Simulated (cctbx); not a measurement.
# Structure factors of TiS: free atoms against the crystal

TiS (space group P6₃/mmc, No. 194), a = 3.268 Å and c = 6.440 Å. Static structure factors of the conventional cell, from a PBE density from GPAW (a 450 eV cutoff and 7 × 7 × 3 k-points), are set against those of free spherical atoms at the same places. The geometry is the one relaxed with PBE.

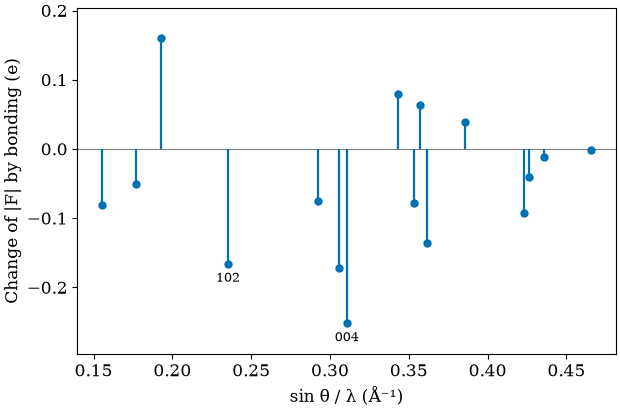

Among the reflections shown the largest change is on 004: |F| goes from 43.61 to 43.36 e, a change of −0.6 %.

| reflection | d (Å) | free atoms (e) | crystal (e) | change (e) |
| --- | --- | --- | --- | --- |
| 002 | 3.220 | 10.01 | 9.93 | −0.081 |
| 100 | 2.830 | 21.67 | 21.61 | −0.051 |
| 101 | 2.591 | 19.61 | 19.77 | 0.160 |
| 102 | 2.126 | 40.16 | 40.00 | −0.166 |
| 103 | 1.710 | 15.89 | 15.81 | −0.075 |
| 110 | 1.634 | 43.98 | 43.81 | −0.172 |
| 004 | 1.610 | 43.61 | 43.36 | −0.252 |
| 112 | 1.457 | 7.31 | 7.39 | 0.079 |

Whether TiS takes this structure at room conditions isn't tested here.

Values given without a source come from calculations.

Wall times in the study that this comes from, which may hold more runs than are used here (TiS), on shared hosts:

| program | run | level | atoms | k-mesh | cutoff | hardware | wall time |
| --- | --- | --- | --- | --- | --- | --- | --- |
| GPAW | SCF and density | PBE | 4 | 7×7×3 | 450 eV | 4 MPI ranks of Arm Neoverse N1 | 12 s |
| cctbx | structure factors | – | – | – | – | 1 thread of Arm Neoverse N1 | 0.47 s |

Each time is that of one step. Some steps read the files of earlier runs, which need not all be listed here.
